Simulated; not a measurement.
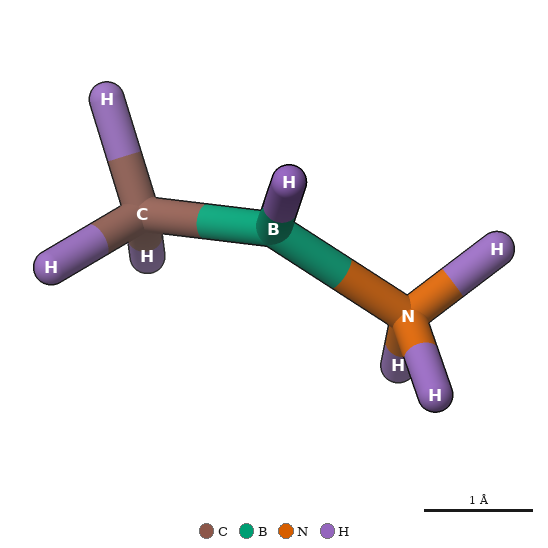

A stick model of a molecule. Every bond is drawn as one stick, whatever its order.

Charge +1, singlet. Computed geometry: PBE-D4/def2-SVP optimisation. No frequency run is at hand to confirm it as a minimum.

Q: Count the atoms of each element.

A: CH7BN(+), 10 atoms: 1 carbon, 7 hydrogen, 1 boron and 1 nitrogen.

Q: How many bonds of each kind are drawn?

A: 3 C–H, 3 N–H, 1 C–B, 1 B–N, 1 B–H. Sticks follow a distance rule.

The run behind this (10 atoms in its input) took 35 s (wall time) on 2 threads of Arm Neoverse V1. The host was shared, so the time is rough. The program was a development build.
